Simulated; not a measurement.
# Stack of 1T-MgBr2 under alpha-Ga2Se3 ferroelectric layer, shifted by two thirds of the diagonal in a perpendicular field, part 2 of 2

What dipole does a perpendicular field induce in the stack of 1T-MgBr2 under alpha-Ga2Se3 ferroelectric layer, shifted by two thirds of the diagonal, and does the gap follow? A positive field points along +c.

Plane-wave DFT, PBE-D3(BJ), built-in PAW.

So far. Step 2 (Relaxing the slab): The lattice constant a goes from 3.860 to 3.799 Å.

## Step 3: Atoms held, field 0, start network

A sawtooth potential applies the field, turning back in the middle of the vacuum. With the dipole correction the typed value is the field outside the slab. The induced dipole is small, so the SCF threshold is tight.

The cell differs from the one that the last finished run ended in (c 55.396 → 30.601 Å).

input.yaml reads:

```yaml
crystal:
  lattice:
    - [3.7993394433, 0.0, 0.0]
    - [-1.8996697216, 3.2903244755, 0.0]
    - [0.0, 0.0, 30.6007909594]
  atoms:
    - { symbol: Br, position: [0.6666666667, 0.3333333333, 0.2941100448] }
    - { symbol: Mg, position: [0.0, 0.0, 0.3439238617] }
    - { symbol: Br, position: [0.3333333333, 0.6666666667, 0.3935660867] }
    - { symbol: Se, position: [0.6666666667, 0.3333333333, 0.4990815475] }
    - { symbol: Ga, position: [0.0, 0.0, 0.5365556168] }
    - { symbol: Se, position: [0.0, 0.0, 0.61308692] }
    - { symbol: Ga, position: [0.3333333333, 0.6666666667, 0.6650058775] }
    - { symbol: Se, position: [0.6666666667, 0.3333333333, 0.7058899552] }
kpoints:
  mp_grid: { grid: [12, 12, 1] }
  band_path:
    path: [[0, 0, 0], [0.5, 0, 0], [0.33333333, 0.33333333, 0], [0, 0, 0]]
    npoints: 16
hamiltonian:
  xc: pbe
  dispersion: d3bj
scf:
  occupations: { method: fermi_dirac, width: 0.02585 }
  convergence: { dr2_threshold: 1.0e-10 }
efield:
  axis: 3
  dipole_correction: true
  ramp_position: 0.97
  ramp_width: 0.06
  amplitude: 0
output:
  dos: { projected: true, e_range: [-6, 5] }
  write_potential: true
  write_density: true
  volumetric_format: npy
  elf: true
```

Command:

```
$ dft run input.yaml --threads 4 --pin off --max-ram 6144MiB --backend cpu --events-out ev --progress --plain --runs-dir out
```

Numbers of over 12 decimals in the logs are rounded to 6 here.

What it wrote:

```text
[...]
Crystal: 8 atoms, lattice volume = 382.542 Å³
Basis set: ecut = 420 eV, 7483 PW (Γ)
Bands: 59, of which v1, the nominal top of the filled ones, is band 49 counted from 1 (48 counted from 0)
Symmetry: 6 space group operations
[...]
k-points: 19 of 144 (time reversal used)
[...]
SCF iter   1: F=—  HF=-31472.564518 eV  |F-HF|=—  |Δ(HF+E_count)|=         —  Δρ=1.45e-3  dr2=1.34e-1  ethr=1.77e-3  p=-0.019 e·Å  D=-9.20e-3 V/Å  ΔV_dip=0.28 eV  dr2_dipole=5.92e-2  V_vac-E_F(+/−)=5.30/5.01 eV  ⟨swp⟩=11.7  Hψ=5357  notcnv=0  defer=3
efield: sawtooth ramp at fractional position 0.9700 (set: `efield.ramp_position`, or a place that a band, a saddle search or an elastic batch's reference lends), width 0.0600; the density the first Hamiltonian is built on has a dipole p = -0.019 e·Å; the dipole correction subtracts the counter field D = -9.20e-3 V/Å, which shifts the + side's vacuum level by +0.28 eV against the − side's; the planar-averaged density in the ramp window peaks in size at 1.2e-5 e/Å³
[...]
SCF iter   2: F=—  HF=-31472.583796 eV  |F-HF|=—  |Δ(HF+E_count)|=   1.93e-2  Δρ=2.58e-3  dr2=3.59e-1  ethr=1.37e-4  p=-0.136 e·Å  D=-6.45e-2 V/Å  ΔV_dip=1.97 eV  dr2_dipole=1.12e-1  V_vac-E_F(+/−)=5.85/3.88 eV  ⟨swp⟩=3.4  Hψ=1769  notcnv=0  defer=81
[...]
SCF iter  12: F=-31472.545201 eV  HF=-31472.545201 eV  |F-HF|=1.82e-11  |Δ(HF+E_count)|=  1.78e-10  Δρ=6.41e-8  dr2=5.53e-11  ethr=1.00e-12  p=-0.086 e·Å  D=-4.06e-2 V/Å  ΔV_dip=1.24 eV  dr2_dipole=7.43e-12  V_vac-E_F(+/−)=5.47/4.23 eV  ⟨swp⟩=16.3  Hψ=4141  notcnv=0
SCF 1 converged in 12 iterations: F = -31472.545201 eV  dr2 = 5.53e-11
[...]
NSCF: frozen V_eff on 49 k-points
efield: sawtooth ramp at fractional position 0.9700 (kept from the solve that this one continues, or follows in the run), width 0.0600; the density the first Hamiltonian is built on has a dipole p = -0.086 e·Å; the dipole correction subtracts the counter field D = -4.06e-2 V/Å, which shifts the + side's vacuum level by +1.24 eV against the − side's; the planar-averaged density in the ramp window peaks in size at 8.8e-6 e/Å³
[...]
SCF converged after 12 iterations
Free energy (F): -31472.545201 eV
[...]
Internal energy: -31472.545201 eV  (E = F + TS)
E sigma→0 (E₀):  -31472.545201 eV
Fermi energy:    1.323787 eV
Dipole field:    D = -0.040640 V/Å  (p = -0.085916 e·Å, saw-weighted, corrected)
Work function:   Φ+ = 5.4706 eV   Φ− = 4.2269 eV
Levels:          The Fermi level and band energies are counted from a zero that moves with the ramp; work functions are not
[...]
--- Band table (eV; the first three rows and the last of 19) ---
  k-point 0: bands = [... 45 lower, 0.4312, 0.4312, 0.5662, 0.5662, 1.8217, 2.7949, 3.3373, 4.3552, ... 6 higher]
  k-point 1: bands = [... 45 lower, -0.1899, 0.1245, 0.3569, 0.7263, 2.2672, 3.1993, 3.5864, 4.6476, ... 6 higher]
  k-point 2: bands = [... 45 lower, -0.4983, -0.3054, -0.1257, 0.7748, 2.7559, 3.4941, 4.0927, 4.5941, ... 6 higher]
  k-point 18: bands = [... 45 lower, -2.0336, -1.6674, -1.2533, 0.2540, 2.7544, 3.2329, 4.6529, 4.9044, ... 6 higher]
```

Run time: 49 s. Hardware: 4 threads of Intel Xeon at 2.50GHz (Skylake/Cascade Lake), shared host; peak memory 1.3 GiB; 3.1 min of CPU time.

This step gave:

```yaml
gap_on_the_k_mesh: 1.047 eV
dipole_along_the_normal: -0.08592 e·Å
gap_along_the_path: 1.045 eV
smallest_direct_gap_along_the_path: 1.256 eV
step_between_the_vacuum_levels: 1.244 eV
ionisation_energy_upper_face: 6.018 eV
electron_affinity_upper_face: 4.973 eV
ionisation_energy_lower_face: 4.774 eV
gap_the_smaller_of_path_and_mesh: 1.045 eV
```

Running mean over a fixed 2.7 Å (it still follows the layers) of the planar mean; the ramp of the sawtooth is left out. Electron's electrostatic potential energy less the Fermi level against z:

```tsv
z (Å)	electron's electrostatic potential energy less the Fermi level (eV)
5.0	4.23
7.5	1.63
10.0	-6.92
12.5	-3.11
15.0	-2.58
17.5	-1.75
20.0	-3.79
22.5	1.35
25.0	5.46
```

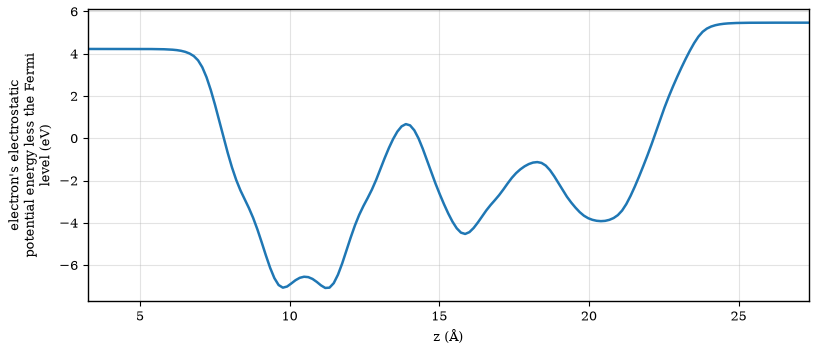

Electron's electrostatic potential energy less the Fermi level, plotted against z.

The density of states has structure finer than the step of the table below, so its rows give means over 0.5 eV, whole bins alone (the curve runs from -6 to 2.49 eV). Peaks (eV: height): -5.92: 12.6, -4.73: 24.9, -4.48: 10.8, -3.90: 11.1, -3.74: 12.2, -2.99: 11.9, -1.62: 10.9.

Density of states against energy, zero at the Fermi level of the run, which the smearing sets inside the gap; means over each step:

```tsv
energy (eV)	density of states (states/eV a cell)
-5.5	2.69
-5.0	3.41
-4.5	7.67
-4.0	7.55
-3.5	8.94
-3.0	5.08
-2.5	3.55
-2.0	2.71
-1.5	2.98
-1.0	3.62
-0.5	0.703
0.0	0
0.5	0.147
1.0	1.54
1.5	3.59
2.0	2.39
```

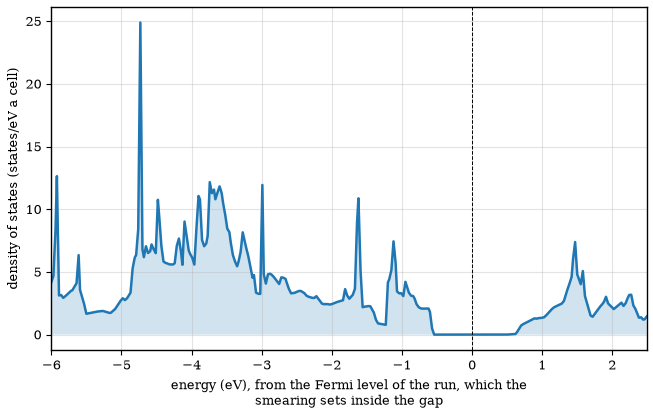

Density of states, plotted against energy.

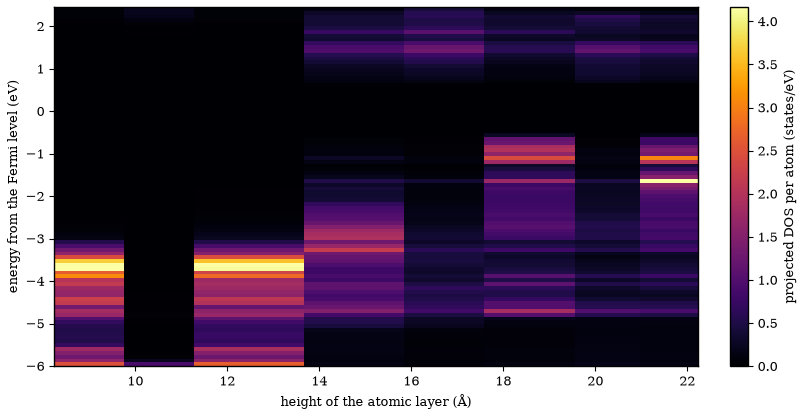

Projected DOS per atom over height of the atomic layer and energy from the Fermi level. Layers: Br Mg Br Se Ga Se Ga Se from below.

The electronic bands at the labelled points (eV, zero at the Fermi level of the run, which the smearing sets inside the gap):

```tsv
point	band 46	band 47	band 48	band 49	band 50	band 51	band 52	band 53
Γ	-0.89	-0.89	-0.76	-0.76	0.50	1.47	2.01	3.03
M	-2.85	-2.66	-1.59	-0.84	0.63	1.02	2.21	2.46
K	-3.36	-2.99	-2.58	-1.07	1.43	1.91	3.33	3.58
Γ	-0.89	-0.89	-0.76	-0.76	0.50	1.47	2.01	3.03
```

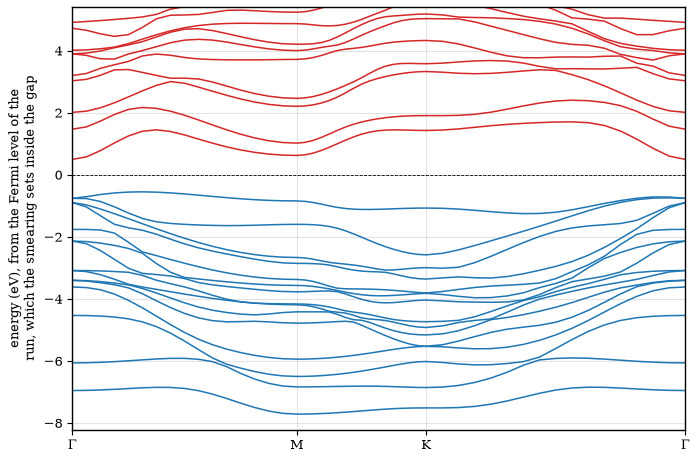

Electronic bands along the path; lines of filled and empty bands in two colours.

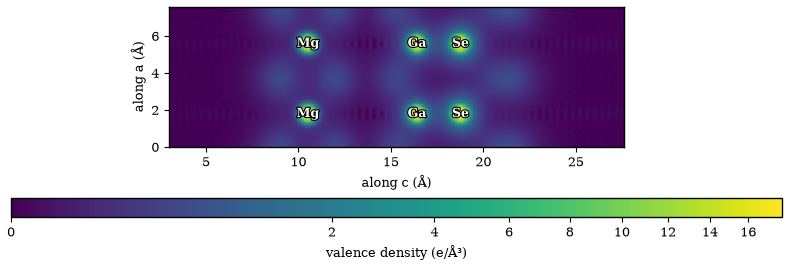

Valence density in the ca plane at fractional y = 1.000, with atoms of Mg and Ga and Se within 0.2 Å of it. It is the smooth field of the valence electrons, not physical close to the nuclei. The map starts off the cell's origin, so that atoms lie inside it. The colour scale is stretched toward low values. The far vacuum is left out of the map.

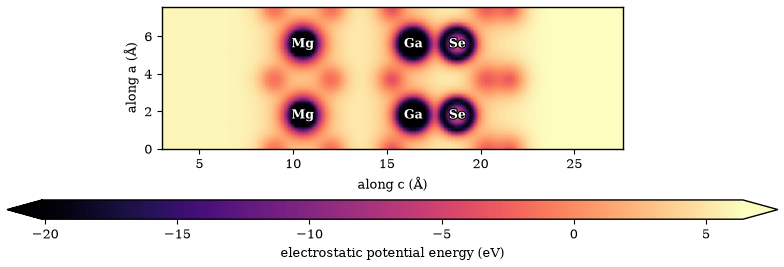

Electrostatic potential energy in the ca plane at fractional y = 1.000, with atoms of Mg and Ga and Se within 0.2 Å of it. With pseudopotentials it is smooth inside the atoms' cores, unlike the true potential. The map starts off the cell's origin, so that atoms lie inside it. The far vacuum is left out of the map.

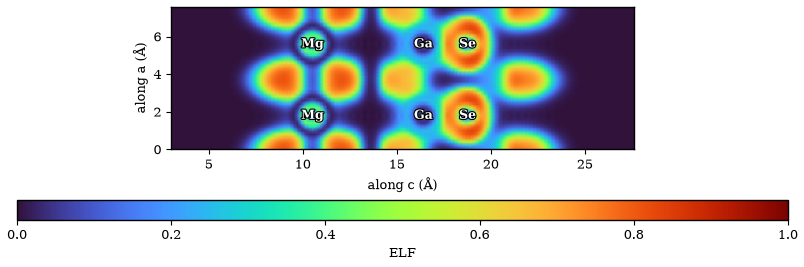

ELF in the ca plane at fractional y = 1.000, with atoms of Mg and Ga and Se within 0.2 Å of it. It is the smooth field of the valence electrons, not physical close to the nuclei. The map starts off the cell's origin, so that atoms lie inside it. The far vacuum is left out of the map.

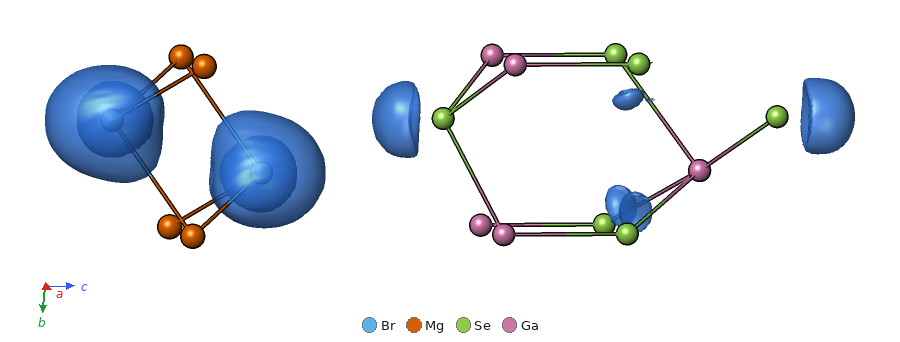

Surface of ELF = 0.83.

The gap is 1.05 eV, with the valence edge 6.02 eV and the conduction edge 4.97 eV under the upper vacuum level.

## Step 4: Atoms held, field 0.1 V/Å

Changes to input.yaml since step 3:

```diff
@@ -28,7 +28,6 @@
   dipole_correction: true
-  ramp_position: 0.97
-  ramp_width: 0.06
-  amplitude: 0
+  ramp_position: 0.9641
+  ramp_width: 0.0719
+  amplitude: 0.1
 output:
-  dos: { projected: true, e_range: [-6, 5] }
   write_potential: true
@@ -36,2 +35 @@
   volumetric_format: npy
-  elf: true
```

What it wrote:

```text
[...]
Crystal: 8 atoms, lattice volume = 382.542 Å³
Basis set: ecut = 420 eV, 7483 PW (Γ)
Bands: 59, of which v1, the nominal top of the filled ones, is band 49 counted from 1 (48 counted from 0)
Symmetry: 6 space group operations
[...]
k-points: 19 of 144 (time reversal used)
[...]
k-point 0: bands = [... 45 lower, 0.5254, 0.5254, 0.6553, 0.6553, 1.8816, 2.8885, 3.2377, 4.2754, ... 6 higher]
  k-point 1: bands = [... 45 lower, -0.0930, 0.2170, 0.4472, 0.8170, 2.3283, 3.2873, 3.4882, 4.5624, ... 6 higher]
  k-point 2: bands = [... 45 lower, -0.4196, -0.2132, -0.0294, 0.8654, 2.8243, 3.5740, 3.9983, 4.6505, ... 6 higher]
  k-point 18: bands = [... 45 lower, -1.9468, -1.6094, -1.1639, 0.3506, 2.8376, 3.2958, 4.5716, 4.9685, ... 6 higher]
[key lines of the parts left out:]
SCF converged after 15 iterations
Free energy (F): -31472.540952 eV
Fermi energy:    1.399217 eV
Dipole field:    D = 0.000445 V/Å  (p = 0.000942 e·Å, saw-weighted, corrected)
```

Wall time 56 s (4 threads); peak memory 1.2 GiB.

The dipole is 9.4e-4 e·Å, 0.0869 e·Å from its value without field, and the gap 1.015 eV.

## Step 5: Single point, field -0.1 V/Å

Changes to input.yaml since step 4:

```diff
@@ -30,3 +30,3 @@
   ramp_width: 0.0719
-  amplitude: 0.1
+  amplitude: -0.1
 output:
```

What it wrote:

```text
[...]
Crystal: 8 atoms, lattice volume = 382.542 Å³
Basis set: ecut = 420 eV, 7483 PW (Γ)
Bands: 59, of which v1, the nominal top of the filled ones, is band 49 counted from 1 (48 counted from 0)
Symmetry: 6 space group operations
[...]
k-points: 19 of 144 (time reversal used)
[...]
k-point 0: bands = [... 45 lower, 0.3352, 0.3352, 0.4770, 0.4770, 1.7595, 2.7006, 3.4323, 4.3947, ... 6 higher]
  k-point 1: bands = [... 45 lower, -0.2878, 0.0310, 0.2659, 0.6349, 2.2036, 3.1083, 3.6810, 4.7130, ... 6 higher]
  k-point 2: bands = [... 45 lower, -0.5767, -0.3986, -0.2228, 0.6833, 2.6856, 3.4115, 4.1734, 4.5422, ... 6 higher]
  k-point 18: bands = [... 45 lower, -2.1180, -1.7233, -1.3434, 0.1566, 2.6701, 3.1681, 4.7339, 4.8380, ... 6 higher]
[key lines of the parts left out:]
SCF converged after 15 iterations
Free energy (F): -31472.558136 eV
Fermi energy:    1.246527 eV
Dipole field:    D = -0.081723 V/Å  (p = -0.172768 e·Å, saw-weighted, corrected)
```

Wall time 59 s (4 threads); peak memory 1.2 GiB; 3.6 min of CPU time.

The dipole is -0.173 e·Å, -0.0869 e·Å from its value without field, and the gap 1.074 eV.

## Step 6: Response, atoms held

This step: plane-wave DFT, PBE-D3(BJ), built-in PAW; response to a field along the normal, atoms held.

The dipoles give the slope, and the difference of two potentials shows where the field is screened.

Numbers from this step:

```yaml
equivalent_conductor_thickness_p_eps_0ae: 12.57 Å
distance_between_the_outer_atoms: 12.60 Å
```

The dipole of the cell by applied field:

```tsv
applied field (V/Å)	dipole of the cell (e·Å)
-0.1000	-0.173
0.0000	-0.0859
0.1000	9.4e-4
```

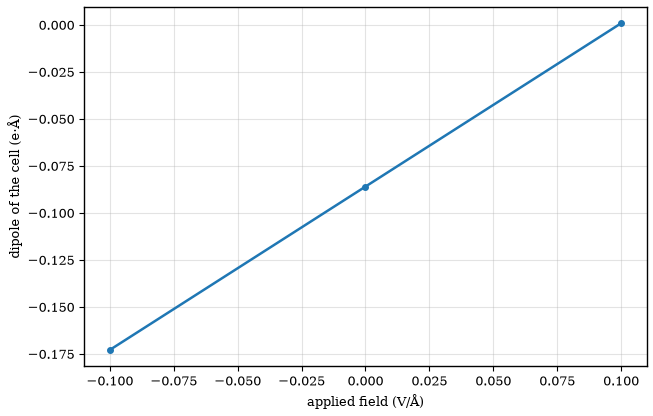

Dipole of the cell against applied field.

Local field over the applied field, running mean. From the potentials at -0.1 and 0.1 V/Å; running mean over 2.8 Å. The local field over applied field by z:

```tsv
z (Å)	local field over applied field
5	0.997
6	0.971
7	0.816
8	0.517
9	0.281
10	0.222
11	0.221
12	0.260
13	0.367
14	0.377
15	0.222
16	0.104
17	0.0899
18	0.0706
19	0.0531
20	0.0443
21	0.0948
22	0.274
23	0.595
24	0.875
25	0.981
26	0.998
```

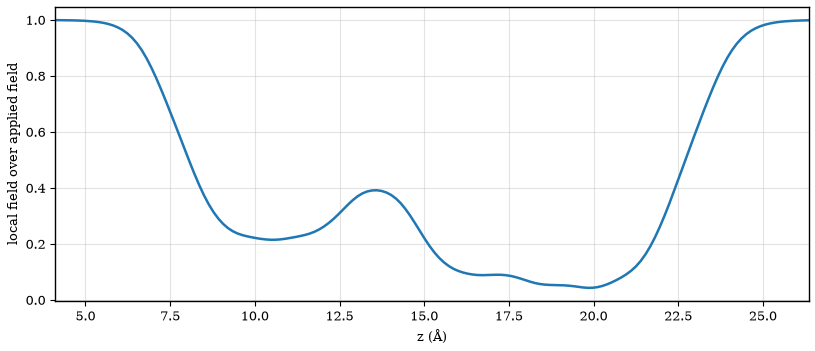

Local field over applied field against z.

The induced electron density oscillates, so the rows of the table below give means over windows of 2 Å about each position, cut where the curve ends. Its maxima inside the range that stand out by 2 % of the span (Å: e/Å³ per V/Å): 8.1: 0.00367, 11.1: 0.00228, 14.3: 0.00291, 17.4: 9.9e-4, 18.6: 8.8e-4, 20.5: 0.00105. Its minima: 9.9: -0.00231, 12.9: -0.00294, 16.4: -0.00143, 18.1: 1.2e-4, 19.6: -0.00160, 22.7: -0.00356.

Electrons, planar mean, per unit field. Table of induced electron density by z; means over each step:

```tsv
z (Å)	induced electron density (e/Å³ per V/Å)
6	2.1e-4
8	0.00222
10	-4.4e-4
12	-4.5e-4
14	8.8e-4
16	-1.6e-4
18	5.8e-4
20	-1.1e-4
22	-0.00185
24	-8.8e-4
26	-2.1e-5
```

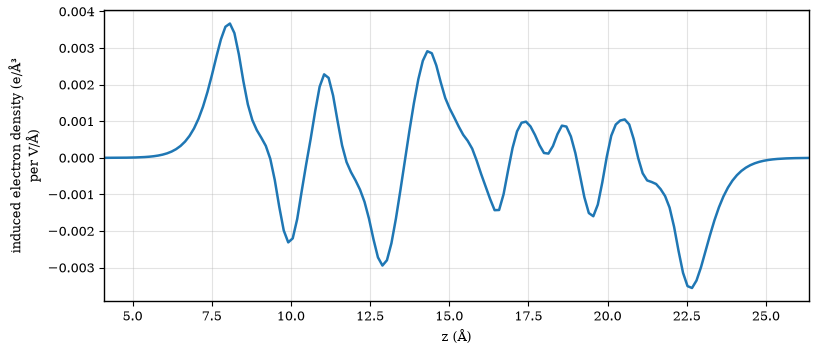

Induced electron density, plotted against z.

The smaller of the gaps on the path and on the k-mesh, counted as 0 under 0.03 eV. The gap by applied field:

```tsv
applied field (V/Å)	gap (eV)
-0.1000	1.07
0.0000	1.05
0.1000	1.01
```

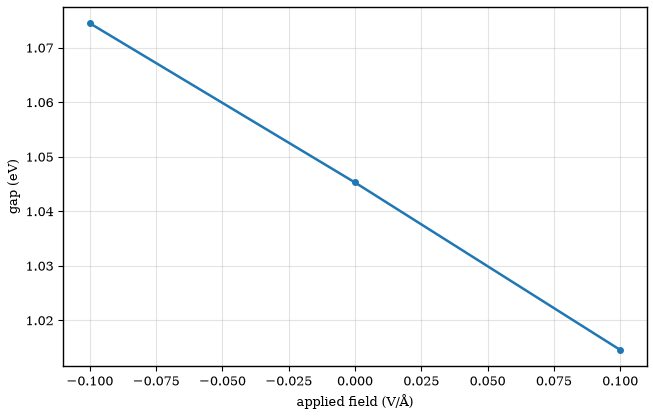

Gap, plotted against applied field.

By hand: between -0.1 and 0.1 V/Å the dipole changes by 0.1737 e·Å, a slope of 0.8685 e·Å²/V. A perfect conductor of thickness t has p = ε₀AEt, so t = 180.95 × 0.8685 / 12.501 = 12.57 Å (e/ε₀ = 180.95 V·Å, A in Å²).

The induced dipole is that of a conductor 12.57 Å thick.

## Step 7: What came out

```yaml
gap_without_field: 1.05 eV
ionisation_energy_upper_face: 6.02 eV
electron_affinity_upper_face: 4.97 eV
step_between_the_vacuum_levels: 1.24 eV
equivalent_conductor_thickness_atoms_held: 12.6 Å
```

The induced dipole equals that of a perfect conductor 12.57 Å thick, while the outer atoms lie 12.60 Å apart; an out-of-plane ε follows only once a thickness t is chosen, by 1 − 1/ε = 12.57 Å / t. The two faces differ: the vacuum level above lies 1.24 eV higher than the one below. The gap goes from 1.05 eV to 1.07 eV at -0.1 V/Å. Semilocal functionals give gaps that are too small, and excitons are not included. Spin-orbit coupling is left out.

[Logs are printed without paths, hosts, clocks, repeated set-up lines and the standing remarks that a program may print on its own settings, such as how far it seeks lower states.]

[Hosts, paths, dates, database ids (printed as entryN), source tags and the programs' standing remarks are cut or masked in the printed files.]

[Maps of the electrostatic potential energy from the program leave out the sawtooth potential of an applied field or a dipole correction, so their vacuum need not be flat; planar profiles and work functions include it.]
